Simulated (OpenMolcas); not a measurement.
**BNH3ClO (SMILES NB(O)Cl), step by step**

We compute a series of 16 runs (HF/ANO-RCC-MB, CASSCF(6,4)/ANO-RCC-VDZP, CASPT2[IPEA 0](6,4)/ANO-RCC-VDZP, CASPT2(6,4)/ANO-RCC-VDZP, CASPT2[IPEA 0.15](6,4)/ANO-RCC-VDZP, PC-NEVPT2(6,4)/ANO-RCC-VDZP, MC-PDFT[ftBLYP](6,4)/ANO-RCC-VDZP, RASSCF(6,6)/ANO-RCC-VDZP, and more) of BClH3NO. 

The results are computed with OpenMolcas 26.06.

1 further run of the same task is left out (it didn't finish).

### Step 1. The molecule

BNH3ClO has 7 atoms, charge 0, and is taken as a singlet. As SMILES, `NB(O)Cl`. Geometry: relaxed at PBE0-D4/def2-TZVP. This is one conformer, not always the lowest.

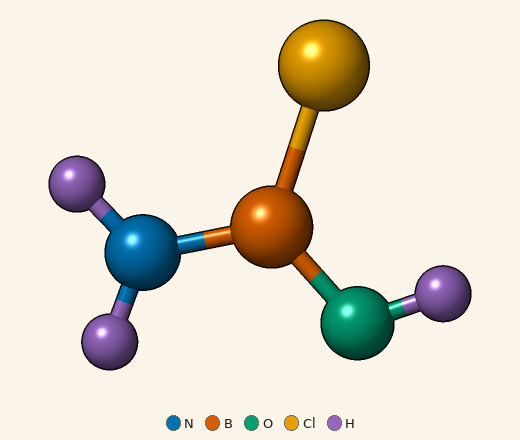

Viewed from a chosen angle; nitrogen blue, boron orange, oxygen teal, chlorine amber, hydrogen purple.

### Step 2. The energy at HF/ANO-RCC-MB (DKH2) (run 1)

Input file geom.xyz:

```xyz
7

N     -0.520100     0.976200    -0.014400
B      0.060900    -0.288100    -0.083300
O      1.097000    -0.622600     0.732400
Cl    -0.570000    -1.477100    -1.260400
H     -1.284200     1.257300    -0.599100
H     -0.194300     1.671700     0.633400
H      1.410800    -1.517400     0.591500
```

Input file step1.input:

```
&GATEWAY
 COORD=geom.xyz
 BASIS=ANO-RCC-MB
 GROUP=NoSym

&SEWARD

&SCF
 PRORBITALS=1 2
```

The run is started by

```
$ export MOLCAS_MEM=1860
$ pymolcas step1.input > step1.log
```

Log (excerpt; [...] marks lines left out):

```text
--- Start Module: gateway ---
[...]
--- Stop Module: gateway /rc=_RC_ALL_IS_WELL_ ---
--- Start Module: seward ---
[...]
      Basis functions           27
--- Stop Module: seward /rc=_RC_ALL_IS_WELL_ ---
[...]
--- Start Module: scf ---
[...]
       Convergence after  10 Iterations
[...]
::    Total SCF energy                               -616.6821182457
[...]
      Total spin, S                                     0.0000000000
[...]
      Total electronic charge=   40.000000
      Total            charge=   -0.000000
[...]
      Dipole Moment (debye):
      Origin of the operator (angstrom)=   -0.1148   -0.6290   -0.4158
                   X= -1.0481E-01               Y=  1.3357E+00               Z=  5.5307E-01           Total=  1.4495E+00
      Quadrupole Moment (debye*angstrom):
[...]
--- Stop Module: scf /rc=_RC_ALL_IS_WELL_ ---
[...]
```

Wall time 2.8 s (1 thread of Intel Xeon Platinum 8375C at 2.90GHz (Ice Lake), shared host); peak memory 0.38 GiB.

### Step 3. The vertical excitations at CASSCF(6,4)/ANO-RCC-VDZP (DKH2, RICD fitting, 3 states averaged) (run 2)

geom.xyz is that of step 2.

Input file step2.input:

```
>>> EXPORT MOLCAS_PRINT=2
&GATEWAY
Coord=geom.xyz
Basis=ANO-RCC-MB
Group=NoSym
&SEWARD
&RASSCF
FileOrb=$CurrDir/step1.ScfOrb
Alter=1
1 16 19
Spin=1
Nactel=6 0 0
Inactive=17
Ras2=4
CIRoot=3 3 1
OrbListing=Nothing
>>> COPY $Project.RunFile RUNFIL1
>>> COPY $Project.RasOrb INPORB
&GATEWAY
Coord=geom.xyz
Basis=ANO-RCC-VDZP
Group=NoSym
RICD
&SEWARD
>>> COPY $Project.RunFile RUNFIL2
&EXPBAS
&RASSCF
FileOrb=$Project.ExpOrb
Spin=1
Nactel=6 0 0
Inactive=17
Ras2=4
CIRoot=3 3 1
OrbListing=Nothing
OrbAppear=Compact
```

The run is started by

```
$ export MOLCAS_MEM=1860
$ pymolcas step2.input > step2.log
```

Log (excerpt; [...] marks lines left out):

```text
--- Start Module: gateway ---
[...]
      Basis functions           27
[...]
      Number of active orbitals                  4
[...]
      Spin quantum number                      0.0
[...]
      Active orbitals                            4
[...]
      Number of CSFs                            10
[...]
      Number of root(s) required                 3
[...]
      Convergence after 11 iterations
[...]
      printout of CI-coefficients larger than  0.05 for root  1
      energy=    -616.686472
      conf/sym  1111     Coeff  Weight
             1  2220  -0.97858 0.95762
             2  22ud  -0.12378 0.01532
             3  2202   0.06727 0.00453
             4  2u2d  -0.12197 0.01488
             6  u22d   0.06753 0.00456
[...]
      Natural orbitals and occupation numbers for root  1
      sym 1:   1.999214   1.995514   1.985674   0.019598
      Natural orbitals and occupation numbers for root  2
      sym 1:   1.990304   1.999752   1.297155   0.712789
      Natural orbitals and occupation numbers for root  3
      sym 1:   1.032969   1.993233   1.976379   0.997419
      ************************************************************************************************************************
      *                                                    Final results                                                     *
[...]
::    RASSCF root number  1 Total energy:   -616.68647206
::    RASSCF root number  2 Total energy:   -616.30770999
::    RASSCF root number  3 Total energy:   -616.27039363
[...]
      Basis functions           75
[...]
      Convergence after 17 iterations
[...]
      Natural orbitals and occupation numbers for root  1
      sym 1:   1.993761   1.997955   1.999007   0.009277
      Natural orbitals and occupation numbers for root  2
      sym 1:   1.995479   1.999680   1.273517   0.731324
      Natural orbitals and occupation numbers for root  3
      sym 1:   0.916463   1.996199   1.989643   1.097695
      ************************************************************************************************************************
      *                                                    Final results                                                     *
[...]
::    RASSCF root number  1 Total energy:   -616.97282179
::    RASSCF root number  2 Total energy:   -616.60813955
::    RASSCF root number  3 Total energy:   -616.55416341
[...]
      Total electronic charge=   40.000000
      Total            charge=   -0.000000
[...]
```

Wall time 11 s (1 thread of Intel Xeon Platinum 8375C at 2.90GHz (Ice Lake), shared host); peak memory 0.38 GiB.

The roots found:

| excited state | energy (eV) |
| --- | --- |
| 1 | 9.924 |
| 2 | 11.392 |

Runs 3 to 11 aren't shown in full; the table further down has their settings and results.

### Step 4. The excited states at RASSCF(6,6)/ANO-RCC-VDZP (DKH2, RICD fitting, 3 states averaged) (run 12)

geom.xyz is that of step 3.

Input file step12.input:

```
&GATEWAY
Coord=geom.xyz
Basis=ANO-RCC-VDZP
Group=NoSym
RICD
&SEWARD
&RASSCF
FileOrb=$CurrDir/step2.RasOrb
Spin=1
Nactel=6 2 2
Inactive=17
Ras1=3
Ras2=0
Ras3=3
CIRoot=3 3 1
OrbListing=Nothing
OrbAppear=Compact
```

The run is started by

```
$ export MOLCAS_MEM=1860
$ pymolcas step12.input > step12.log
```

Log (excerpt; [...] marks lines left out):

```text
--- Start Module: gateway ---
[...]
--- Stop Module: gateway /rc=_RC_ALL_IS_WELL_ ---
--- Start Module: seward ---
[...]
      Basis functions           75
--- Stop Module: seward /rc=_RC_ALL_IS_WELL_ ---
[...]
--- Start Module: rasscf ---
[...]
      Number of active orbitals                  6
[...]
      Spin quantum number                      0.0
[...]
      Active orbitals                            6
[...]
      Number of CSFs                            55
[...]
      Number of root(s) required                 3
[...]
      Convergence after198 iterations
[...]
      printout of CI-coefficients larger than  0.05 for root  1
      energy=    -616.969336
      conf/sym  111111     Coeff  Weight
             1  222000  -0.89389 0.79904
             5  2u2d00  -0.41392 0.17133
             9  u220d0   0.11577 0.01340
            10  u2200d  -0.09306 0.00866
            11  220200   0.05728 0.00328
[...]
      Natural orbitals and occupation numbers for root  1
      sym 1:   1.996046   1.982552   1.997581   0.019760   0.003979   0.000082
      Natural orbitals and occupation numbers for root  2
      sym 1:   1.996742   1.964678   1.009157   0.026189   0.992754   0.010480
      Natural orbitals and occupation numbers for root  3
      sym 1:   1.998226   1.909316   1.040812   0.050007   0.041673   0.959966
      ************************************************************************************************************************
      *                                                    Final results                                                     *
[...]
::    RASSCF root number  1 Total energy:   -616.96933570
::    RASSCF root number  2 Total energy:   -616.73520990
::    RASSCF root number  3 Total energy:   -616.67516068
[...]
      Total electronic charge=   40.000000
      Total            charge=   -0.000000
[...]
      Dipole Moment (debye):
      Origin of the operator (angstrom)=   -0.1148   -0.6290   -0.4158
                   X= -5.4260E+00               Y=  8.4046E+00               Z= -1.0199E+00           Total=  1.0056E+01
      Quadrupole Moment (debye*angstrom):
[...]
--- Stop Module: rasscf /rc=_RC_ALL_IS_WELL_ ---
[...]
```

Wall time 32 s (1 thread of Intel Xeon Platinum 8375C at 2.90GHz (Ice Lake), shared host).

The roots found:

| excited state | energy (eV) |
| --- | --- |
| 1 | 6.371 |
| 2 | 8.005 |

Runs 13 to 15 aren't shown in full; the table further down has their settings and results.

[end of part 1 of 2]
